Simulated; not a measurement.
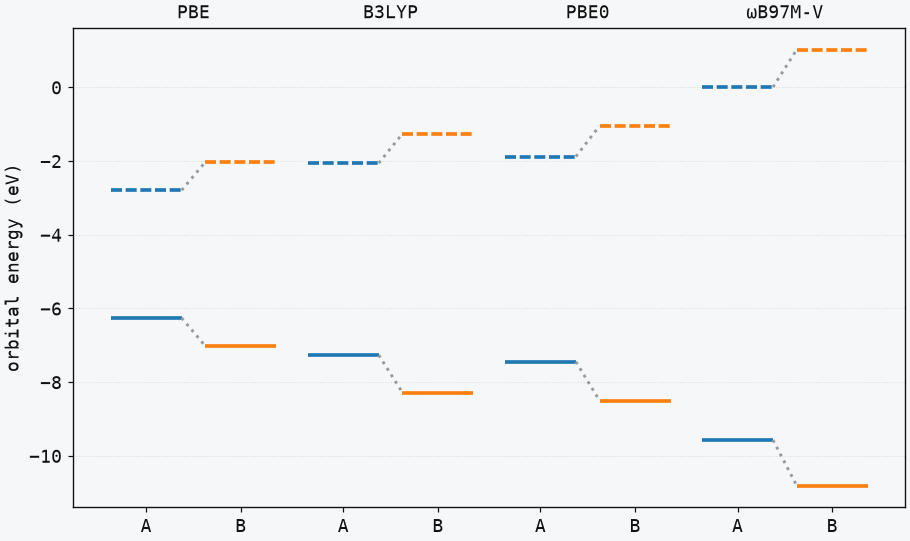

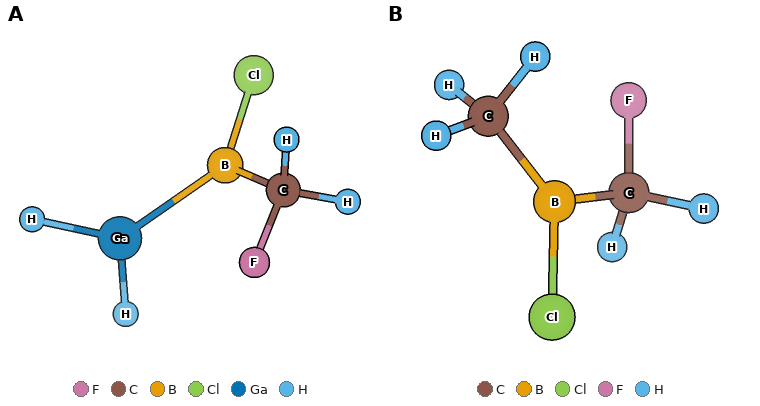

One change: A, CH₄BClFGa (SMILES FC[B](Cl)[GaH2]), becomes B, C₂H₅BClF (SMILES CB(Cl)CF). GaH₂ on B is replaced by CH₃. HOMO (solid) and LUMO (dashed) computed in def2-TZVPP at PBE0-D4/def2-TZVP geometries, both minima by their frequencies, gas phase. Empty levels above zero depend strongly on the basis.

### What does the change do to HOMO and LUMO?

PBE: the HOMO falls by 0.76 eV, the LUMO rises by 0.76 eV, and the separation goes from 3.47 to 4.99 eV. B3LYP: the HOMO falls by 1.02 eV, the LUMO rises by 0.80 eV, and the separation goes from 5.21 to 7.02 eV. PBE0: the HOMO falls by 1.05 eV, the LUMO rises by 0.83 eV, and the separation goes from 5.57 to 7.45 eV. ωB97M-V: the HOMO falls by 1.24 eV, the LUMO rises by 1.02 eV, and the separation goes from 9.58 to 11.83 eV.

### Do the functionals agree on the effect?

They agree on the direction for both levels; the HOMO shift lies between −1.24 and −0.76 eV and the LUMO shift between 0.76 and 1.02 eV, while the separations themselves differ by up to 6.8 eV between functionals.

Caveats: one conformer of each flexible molecule.
